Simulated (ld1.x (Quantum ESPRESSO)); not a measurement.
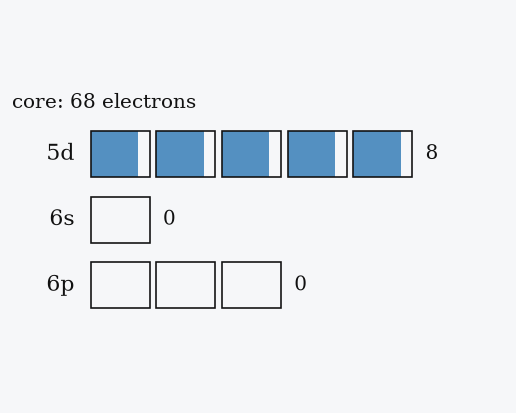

Fig. 1: The valence shells of the reference configuration: a box for each of the 2l + 1 orbitals, shaded by the share of the shell that is filled, with the electron count at the right.

# Run report: Pt, pseudopotential generation (part 1 of 2)

System: platinum (Pt, Z = 78), core [Xe] 4f14, reference valence 5d8 6s0 6p0 (an ion of charge +2), valence charge 10.
Method: ultrasoft potential, LDA (PZ), scalar-relativistic, made with ld1.x (Quantum ESPRESSO) 7.5.

## Results in brief

- outcome: generated, but the overlap operator is not positive, so unusable; ld1.x warns of wrong node counts
- ghost test: ghost state below the valence levels: p at -1766.7 eV (s not tested) (spherical-Bessel basis up to 400 Ry, 20 bohr box)
- configuration tests: test run stopped at test 7 of 9 (negative rho), 1 before it not solved
- lowest eigenvalue of the overlap operator S in a Bessel basis (separate test): -0.088 (s channel); it is negative, so in a basis up to 400 Ry S is not positive definite
- largest excitation error among the tests solved: -371 meV (all-electron minus pseudo) for 5d6 6s0 6p0
- clearest signs, in the scattering phases, of states that the all-electron atom lacks: s near −1.2 Ry
- range over which the phases arctan(r u′/u) at the test radius agree within 0.05 rad (a looser test near the poles than one of phase shifts): s: up to about -1.2 Ry; p: up to about 2.7 Ry; d: up to about 4.8 Ry; f: up to about 2.4 Ry
- hardware: 1 CPU thread, shared host
- wall time: 2.1 s

## Notes

The potential has a bound ghost state, so it can't be used as it stands. An excitation error of 371 meV in its own tests makes this a poorly transferable potential. The s channel couldn't be tested for ghost states or cutoffs, since the overlap operator isn't positive definite there. ld1.x warns that it found 1 node in place of 0 for 6s. It picks states by counting nodes, so it can end on another state than the one meant. The reference test prints no difference at all for 6s, which can mean that ld1.x kept the all-electron value without solving for the state.

## Input
```
 &input
   title='Pt', zed=78., rel=1, dft='PZ', iswitch=3,
   config='[Xe] 4f14 5d8 5f-2 6s0 6p0',
   nld=4, rlderiv=3.20, eminld=-4.0, emaxld=5.0, deld=0.02
 /
 &inputp
   pseudotype=3, tm=.true., lloc=-1, rcloc=1.05,
   nlcc=.true.,
   file_pseudopw='Pt.UPF', file_wfcaegen='ae.wfc', file_wfcncgen='nc.wfc', file_beta='beta', file_chi='chi', file_wfcusgen='us.wfc'
 /
8
6S  1  0   0.00   0.00  1.65  1.95  0.0
6S  1  0   0.00  -0.15  1.65  1.95  0.0
6P  2  1   0.00   0.00  2.40  2.95  0.0
6P  2  1   0.00  -0.20  2.40  2.95  0.0
5D  3  2   8.00   0.00  0.95  1.30  0.0
5D  3  2   0.00  -1.50  0.95  1.30  0.0
5F  4  3  -2.00  -0.15  2.30  2.85  0.0
5F  4  3  -2.00   1.25  2.30  2.85  0.0
 &test
   configts(1)='5d8 6s0 6p0'
 /
```

## Input of the test run
```
 &input
   title='Pt', zed=78., rel=1, dft='PZ', iswitch=2,
   config='[Xe] 4f14 5d8 5f-2 6s0 6p0'
 /
 &test
   file_pseudo='Pt.UPF', nconf=10,
   configts(1)='5d8 6s0 6p0',
   configts(2)='5d9 6s1 6p0',
   configts(3)='5d9 6s0 6p0',
   configts(4)='5d7 6s0 6p0',
   configts(5)='5d6 6s0 6p0',
   configts(6)='5d9 6s0 6p1',
   configts(7)='5d10 6s0 6p0',
   configts(8)='5d8 6s1 6p1',
   configts(9)='5d8 6s0 6p0', lsdts(9)=1,
   configts(10)='5d9 6s1 6p0', lsdts(10)=1
 /
```

Command:
```bash
ld1.x < Pt.in > Pt.out
```

## Log
```
     Program LD1 v.7.5
     --------------------------- All-electron run ----------------------------

     Pt
     scalar relativistic calculation

     atomic number is 78.00
     dft =PZ   lsd =0 sic =0 latt =0  beta=0.20 tr2=1.0E-14
     Exchange-correlation= PZ
                           (   1   1   0   0   0   0   0)
     mesh =1277 r(mesh) =  98.81913 a.u. xmin = -7.00 dx = 0.01250
     1 Ry =  13.60569312 eV, c = 137.03599908

     n l     nl                  e(Ry)          e(Ha)          e(eV)
     1 0     1S 1( 2.00)     -5762.0597     -2881.0299    -78396.8167
     2 0     2S 1( 2.00)     -1013.6134      -506.8067    -13790.9126
     2 1     2P 1( 6.00)      -878.9100      -439.4550    -11958.1793
     3 0     3S 1( 2.00)      -239.2517      -119.6259     -3255.1857
     3 1     3P 1( 6.00)      -200.0344      -100.0172     -2721.6065
     4 0     4S 1( 2.00)       -52.5816       -26.2908      -715.4094
     4 1     4P 1( 6.00)       -39.7176       -19.8588      -540.3851
     3 2     3D 1(10.00)      -157.4582       -78.7291     -2142.3282
     5 0     5S 1( 2.00)        -9.0552        -4.5276      -123.2019
     5 1     5P 1( 6.00)        -5.6709        -2.8354       -77.1563
     4 2     4D 1(10.00)       -24.0994       -12.0497      -327.8884
     4 3     4F 1(14.00)        -6.7327        -3.3663       -91.6028
     5 2     5D 1( 8.00)        -1.9237        -0.9618       -26.1731
     6 0     6S 1( 0.00)        -1.6565        -0.8283       -22.5381
     6 1     6P 1( 0.00)        -1.0698        -0.5349       -14.5549

     final scf error:  7.9E-15 reached in  34 iterations

     Etot =  -36804.295898 Ry,  -18402.147949 Ha, -500747.955591 eV

     Ekin =   41047.299236 Ry,   20523.649618 Ha,  558476.956929 eV
     Encl =  -91369.883754 Ry,  -45684.941877 Ha,-1243150.599037 eV
     Eh   =   14204.860444 Ry,    7102.430222 Ha,  193266.972055 eV
     Exc  =    -686.571824 Ry,    -343.285912 Ha,   -9341.285538 eV

     normalization and overlap integrals

     s(1S/1S) =  1.000000  <r> =   0.0172  <r2> =    0.0004  r(max) =   0.0106
     s(2S/2S) =  1.000000  <r> =   0.0724  <r2> =    0.0062  r(max) =   0.0612
     s(2P/2P) =  1.000000  <r> =   0.0652  <r2> =    0.0052  r(max) =   0.0507
     s(3S/3S) =  1.000000  <r> =   0.1872  <r2> =    0.0401  r(max) =   0.1726
     s(3P/3P) =  1.000000  <r> =   0.1883  <r2> =    0.0411  r(max) =   0.1726
     s(4S/4S) =  1.000000  <r> =   0.4153  <r2> =    0.1947  r(max) =   0.3890
     s(4P/4P) =  1.000000  <r> =   0.4422  <r2> =    0.2223  r(max) =   0.4089
     s(3D/3D) =  1.000000  <r> =   0.1705  <r2> =    0.0340  r(max) =   0.1396
     s(5S/5S) =  1.000000  <r> =   0.9501  <r2> =    1.0133  r(max) =   0.8657
     s(5P/5P) =  1.000000  <r> =   1.0988  <r2> =    1.3660  r(max) =   0.9810
     s(4D/4D) =  1.000000  <r> =   0.4685  <r2> =    0.2538  r(max) =   0.4193
     s(4F/4F) =  1.000000  <r> =   0.5160  <r2> =    0.3244  r(max) =   0.3842
     s(5D/5D) =  1.000000  <r> =   1.5583  <r2> =    2.8429  r(max) =   1.2439
     s(6S/6S) =  1.000000  <r> =   2.4708  <r2> =    6.8398  r(max) =   2.1832
     s(6P/6P) =  1.000000  <r> =   3.1122  <r2> =   10.8807  r(max) =   2.7341

     ------------------------ End of All-electron run ------------------------

     --------------------- Generating US pseudopotential ---------------------

      Generating local potential from pseudized AE potential:
      Matching radius rcloc =   1.0500

      Local pseudo, rcloc= 1.044 Estimated cut-off energy=    22.53 Ry

      Computing core charge for nlcc:

       r > 1.10 : true rho core
       r < 1.10 : rho core = a sin(br)/r    a=  17.74  b=   2.30

      Integrated core pseudo-charge :  12.63

      Wfc   6S  rcut= 1.638  Using Troullier-Martins method
      Wfc-us  6S rcutus= 1.951  Estimated cut-off energy=    31.70 Ry

      Wfc   6S  rcut= 1.638  Using Troullier-Martins method
      Wfc-us  6S rcutus= 1.951  Estimated cut-off energy=    12.76 Ry

      Wfc   6P  rcut= 2.383  Using Troullier-Martins method
      Wfc-us  6P rcutus= 2.984  Estimated cut-off energy=     8.60 Ry

      Wfc   6P  rcut= 2.383  Using Troullier-Martins method
      Wfc-us  6P rcutus= 2.984  Estimated cut-off energy=    10.62 Ry

      Wfc   5D  rcut= 0.945  Using Troullier-Martins method
      Wfc-us  5D rcutus= 1.308  Estimated cut-off energy=    65.25 Ry

      Wfc   5D  rcut= 0.945  Using Troullier-Martins method
      Wfc-us  5D rcutus= 1.308  Estimated cut-off energy=    66.01 Ry

      Wfc   5F  rcut= 2.324  Using Troullier-Martins method
      Wfc-us  5F rcutus= 2.839  Estimated cut-off energy=    18.32 Ry

      Wfc   5F  rcut= 2.324  Using Troullier-Martins method
      Wfc-us  5F rcutus= 2.839  Estimated cut-off energy=    22.33 Ry

     ------------------- End of pseudopotential generation -------------------

     --------------------------- All-electron run ----------------------------

     Pt
     scalar relativistic calculation

     atomic number is 78.00
     dft =PZ   lsd =0 sic =0 latt =0  beta=0.20 tr2=1.0E-14
     Exchange-correlation= PZ
                           (   1   1   0   0   0   0   0)
     mesh =1277 r(mesh) =  98.81913 a.u. xmin = -7.00 dx = 0.01250
     1 Ry =  13.60569312 eV, c = 137.03599908

     n l     nl                  e(Ry)          e(Ha)          e(eV)
     1 0     1S 1( 2.00)     -5762.0597     -2881.0299    -78396.8167
     2 0     2S 1( 2.00)     -1013.6134      -506.8067    -13790.9126
     2 1     2P 1( 6.00)      -878.9100      -439.4550    -11958.1793
     3 0     3S 1( 2.00)      -239.2517      -119.6259     -3255.1857
     3 1     3P 1( 6.00)      -200.0344      -100.0172     -2721.6065
     4 0     4S 1( 2.00)       -52.5816       -26.2908      -715.4094
     4 1     4P 1( 6.00)       -39.7176       -19.8588      -540.3851
     3 2     3D 1(10.00)      -157.4582       -78.7291     -2142.3282
     5 0     5S 1( 2.00)        -9.0552        -4.5276      -123.2019
     5 1     5P 1( 6.00)        -5.6709        -2.8354       -77.1563
     4 2     4D 1(10.00)       -24.0994       -12.0497      -327.8884
     4 3     4F 1(14.00)        -6.7327        -3.3663       -91.6028
     5 2     5D 1( 8.00)        -1.9237        -0.9618       -26.1731
     6 0     6S 1( 0.00)        -1.6565        -0.8283       -22.5381
     6 1     6P 1( 0.00)        -1.0698        -0.5349       -14.5549

     final scf error:  7.9E-15 reached in  34 iterations

     Etot =  -36804.295898 Ry,  -18402.147949 Ha, -500747.955591 eV

     Ekin =   41047.299236 Ry,   20523.649618 Ha,  558476.956929 eV
     Encl =  -91369.883754 Ry,  -45684.941877 Ha,-1243150.599037 eV
     Eh   =   14204.860444 Ry,    7102.430222 Ha,  193266.972055 eV
     Exc  =    -686.571824 Ry,    -343.285912 Ha,   -9341.285538 eV

     normalization and overlap integrals

     s(1S/1S) =  1.000000  <r> =   0.0172  <r2> =    0.0004  r(max) =   0.0106
     s(2S/2S) =  1.000000  <r> =   0.0724  <r2> =    0.0062  r(max) =   0.0612
     s(2P/2P) =  1.000000  <r> =   0.0652  <r2> =    0.0052  r(max) =   0.0507
     s(3S/3S) =  1.000000  <r> =   0.1872  <r2> =    0.0401  r(max) =   0.1726
     s(3P/3P) =  1.000000  <r> =   0.1883  <r2> =    0.0411  r(max) =   0.1726
     s(4S/4S) =  1.000000  <r> =   0.4153  <r2> =    0.1947  r(max) =   0.3890
     s(4P/4P) =  1.000000  <r> =   0.4422  <r2> =    0.2223  r(max) =   0.4089
     s(3D/3D) =  1.000000  <r> =   0.1705  <r2> =    0.0340  r(max) =   0.1396
     s(5S/5S) =  1.000000  <r> =   0.9501  <r2> =    1.0133  r(max) =   0.8657
     s(5P/5P) =  1.000000  <r> =   1.0988  <r2> =    1.3660  r(max) =   0.9810
     s(4D/4D) =  1.000000  <r> =   0.4685  <r2> =    0.2538  r(max) =   0.4193
     s(4F/4F) =  1.000000  <r> =   0.5160  <r2> =    0.3244  r(max) =   0.3842
     s(5D/5D) =  1.000000  <r> =   1.5583  <r2> =    2.8429  r(max) =   1.2439
     s(6S/6S) =  1.000000  <r> =   2.4708  <r2> =    6.8398  r(max) =   2.1832
     s(6P/6P) =  1.000000  <r> =   3.1122  <r2> =   10.8807  r(max) =   2.7341

     ------------------------ End of All-electron run ------------------------

     Computing logarithmic derivative in   3.19651

       Warning: n=1, l=0 expected 0 nodes, found 1
       Setting wfc to zero for this iteration
       (This warning will only be printed once per wavefunction)

       Zero norm: self consistency problem; state:  2 (l=  0, j=0.0)
     Computing logarithmic derivative in   3.19651
     Computing the partial wave expansion
     R is outside the sphere for l=    0 j= 0.00
     R is outside the sphere for l=    0 j= 0.00
     R is outside the sphere for l=    1 j= 0.00
     R is outside the sphere for l=    1 j= 0.00
     R is outside the sphere for l=    2 j= 0.00
     R is outside the sphere for l=    2 j= 0.00
     R is outside the sphere for l=    3 j= 0.00
     R is outside the sphere for l=    3 j= 0.00

     ---------------------- Testing the pseudopotential ----------------------

     Pt
     scalar relativistic calculation

     atomic number is 78.00   valence charge is 10.00
     dft =PZ   lsd =0 sic =0 latt =0  beta=0.20 tr2=1.0E-14
     mesh =1277 r(mesh) =  98.81913 xmin = -7.00 dx = 0.01250

     n l     nl             e AE (Ry)        e PS (Ry)    De AE-PS (Ry)
     3 2     5D   1( 8.00)       -1.92369       -1.92369        0.00000
     1 0     6S   1( 0.00)       -1.65652       -1.65652        0.00000
     2 1     6P   1( 0.00)       -1.06976       -1.06977        0.00000

     eps = 3.6E-17  iter =  4

     Etot =  -36804.295898 Ry,  -18402.147949 Ha, -500747.955591 eV
     Etotps =   -72.467843 Ry,     -36.233921 Ha,    -985.975230 eV

     Ekin =      44.289104 Ry,      22.144552 Ha,     602.583956 eV
     Encl =    -129.209840 Ry,     -64.604920 Ha,   -1757.989428 eV
     Ehrt =      37.085733 Ry,      18.542866 Ha,     504.577098 eV
     Ecxc =     -32.645883 Ry,     -16.322942 Ha,    -444.169867 eV
     (Ecc =     -21.082257 Ry,     -10.541128 Ha,    -286.838715 eV)
     Epseu=       8.013044 Ry,       4.006522 Ha,     109.023012 eV

     ---------------------- End of pseudopotential test ----------------------
```

## Output of the test run (extracts)
```
     ---------------------- Testing the pseudopotential ----------------------

     Pt
     scalar relativistic calculation

     atomic number is 78.00   valence charge is 10.00
     dft =PZ   lsd =0 sic =0 latt =0  beta=0.20 tr2=1.0E-14
     mesh =1277 r(mesh) =  98.81913 xmin = -7.00 dx = 0.01250

     n l     nl             e AE (Ry)        e PS (Ry)    De AE-PS (Ry)
     3 2     5D   1( 8.00)       -1.92369       -1.92369        0.00000
     1 0     6S   1( 0.00)       -1.65652       -1.65652        0.00000
     2 1     6P   1( 0.00)       -1.06976       -1.06977        0.00000

     eps = 3.6E-17  iter =  4

     Etot =  -36804.295898 Ry,  -18402.147949 Ha, -500747.955591 eV
     Etotps =   -72.467843 Ry,     -36.233921 Ha,    -985.975230 eV

     Ekin =      44.289104 Ry,      22.144552 Ha,     602.583956 eV
     Encl =    -129.209840 Ry,     -64.604920 Ha,   -1757.989428 eV
     Ehrt =      37.085733 Ry,      18.542866 Ha,     504.577098 eV
     Ecxc =     -32.645883 Ry,     -16.322942 Ha,    -444.169867 eV
     (Ecc =     -21.082257 Ry,     -10.541128 Ha,    -286.838715 eV)
     Epseu=       8.013044 Ry,       4.006522 Ha,     109.023012 eV

     ---------------------- End of pseudopotential test ----------------------

     ---------------------- Testing the pseudopotential ----------------------

     Pt
     scalar relativistic calculation

     atomic number is 78.00   valence charge is 10.00
     dft =PZ   lsd =0 sic =0 latt =0  beta=0.20 tr2=1.0E-14
     mesh =1277 r(mesh) =  98.81913 xmin = -7.00 dx = 0.01250

     n l     nl             e AE (Ry)        e PS (Ry)    De AE-PS (Ry)
     3 2     5D   1( 9.00)       -0.46871       -1.06895        0.60024  !
     1 0     6S   1( 1.00)       -0.43875       -0.43875        0.00000
     2 1     6P   1( 0.00)       -0.07068       -0.07364        0.00297

     eps = 2.3E-15  iter = 28

     Etot =  -36806.486437 Ry,  -18403.243218 Ha, -500777.759391 eV
     Etotps =   -74.393409 Ry,     -37.196705 Ha,   -1012.173897 eV
     dEtot_ae =      -2.190539 Ry
     dEtot_ps =      -1.925567 Ry,   Delta E=      -0.264972 Ry

     Ekin =      45.559560 Ry,      22.779780 Ha,     619.869394 eV
     Encl =    -139.145640 Ry,     -69.572820 Ha,   -1893.172874 eV
     Ehrt =      44.535296 Ry,      22.267648 Ha,     605.933571 eV
     Ecxc =     -33.540567 Ry,     -16.770283 Ha,    -456.342659 eV
     (Ecc =     -21.082257 Ry,     -10.541128 Ha,    -286.838715 eV)
     Epseu=       8.197941 Ry,       4.098971 Ha,     111.538670 eV

     ---------------------- End of pseudopotential test ----------------------

     ---------------------- Testing the pseudopotential ----------------------

     Pt
     scalar relativistic calculation

     atomic number is 78.00   valence charge is 10.00
     dft =PZ   lsd =0 sic =0 latt =0  beta=0.20 tr2=1.0E-14
     mesh =1277 r(mesh) =  98.81913 xmin = -7.00 dx = 0.01250

     n l     nl             e AE (Ry)        e PS (Ry)    De AE-PS (Ry)
     3 2     5D   1( 9.00)       -1.07265       -1.06895       -0.00369
     1 0     6S   1( 0.00)       -0.97457       -0.97457        0.00000
     2 1     6P   1( 0.00)       -0.50257       -0.50506        0.00249

     eps = 2.5E-17  iter =  7

     Etot =  -36805.784909 Ry,  -18402.892454 Ha, -500768.214620 eV
     Etotps =   -73.954662 Ry,     -36.977331 Ha,   -1006.204431 eV
     dEtot_ae =      -1.489011 Ry
     dEtot_ps =      -1.486819 Ry,   Delta E=      -0.002192 Ry

     Ekin =      45.998309 Ry,      22.999154 Ha,     625.838871 eV
     Encl =    -139.145641 Ry,     -69.572821 Ha,   -1893.172891 eV
     Ehrt =      44.535296 Ry,      22.267648 Ha,     605.933577 eV
     Ecxc =     -33.540567 Ry,     -16.770283 Ha,    -456.342660 eV
     (Ecc =     -21.082257 Ry,     -10.541128 Ha,    -286.838715 eV)
     Epseu=       8.197941 Ry,       4.098971 Ha,     111.538673 eV

     ---------------------- End of pseudopotential test ----------------------

     ---------------------- Testing the pseudopotential ----------------------

     Pt
     scalar relativistic calculation

     atomic number is 78.00   valence charge is 10.00
     dft =PZ   lsd =0 sic =0 latt =0  beta=0.20 tr2=1.0E-14
     mesh =1277 r(mesh) =  98.81913 xmin = -7.00 dx = 0.01250

     n l     nl             e AE (Ry)        e PS (Ry)    De AE-PS (Ry)
     3 2     5D   1( 7.00)       -2.87088       -2.88225        0.01137  !
     1 0     6S   1( 0.00)       -2.40866       -2.40866        0.00000
     2 1     6P   1( 0.00)       -1.71590       -1.71232       -0.00358

     eps = 5.2E-16  iter =  7

     Etot =  -36801.906334 Ry,  -18400.953167 Ha, -500715.443922 eV
     Etotps =   -70.072802 Ry,     -35.036401 Ha,    -953.389043 eV
     dEtot_ae =       2.389564 Ry
     dEtot_ps =       2.395041 Ry,   Delta E=      -0.005477 Ry

     Ekin =      41.758619 Ry,      20.879310 Ha,     568.154955 eV
     Encl =    -117.627771 Ry,     -58.813886 Ha,   -1600.407355 eV
     Ehrt =      29.704263 Ry,      14.852131 Ha,     404.147087 eV
     Ecxc =     -31.581702 Ry,     -15.790851 Ha,    -429.690951 eV
     (Ecc =     -21.082257 Ry,     -10.541128 Ha,    -286.838715 eV)
     Epseu=       7.673789 Ry,       3.836895 Ha,     104.407221 eV

     ---------------------- End of pseudopotential test ----------------------

     ---------------------- Testing the pseudopotential ----------------------

     Pt
     scalar relativistic calculation

     atomic number is 78.00   valence charge is 10.00
     dft =PZ   lsd =0 sic =0 latt =0  beta=0.20 tr2=1.0E-14
     mesh =1277 r(mesh) =  98.81913 xmin = -7.00 dx = 0.01250

     n l     nl             e AE (Ry)        e PS (Ry)    De AE-PS (Ry)
     3 2     5D   1( 6.00)       -3.89733       -3.92937        0.03204  !
     1 0     6S   1( 0.00)       -3.21948       -3.21948        0.00000
     2 1     6P   1( 0.00)       -2.42660       -2.41984       -0.00676  !

     eps = 4.7E-17  iter =  7

     Etot =  -36798.529222 Ry,  -18399.264611 Ha, -500669.495974 eV
     Etotps =   -66.673897 Ry,     -33.336949 Ha,    -907.144588 eV
     dEtot_ae =       5.766676 Ry
     dEtot_ps =       5.793945 Ry,   Delta E=      -0.027270 Ry

     Ekin =      38.387648 Ry,      19.193824 Ha,     522.290556 eV
     Encl =    -104.558702 Ry,     -52.279351 Ha,   -1422.593614 eV
     Ehrt =      22.708522 Ry,      11.354261 Ha,     308.965188 eV
     Ecxc =     -30.373511 Ry,     -15.186756 Ha,    -413.252674 eV
     (Ecc =     -21.082257 Ry,     -10.541128 Ha,    -286.838715 eV)
     Epseu=       7.162146 Ry,       3.581073 Ha,      97.445955 eV

     ---------------------- End of pseudopotential test ----------------------
```

(Continued in part 2.)
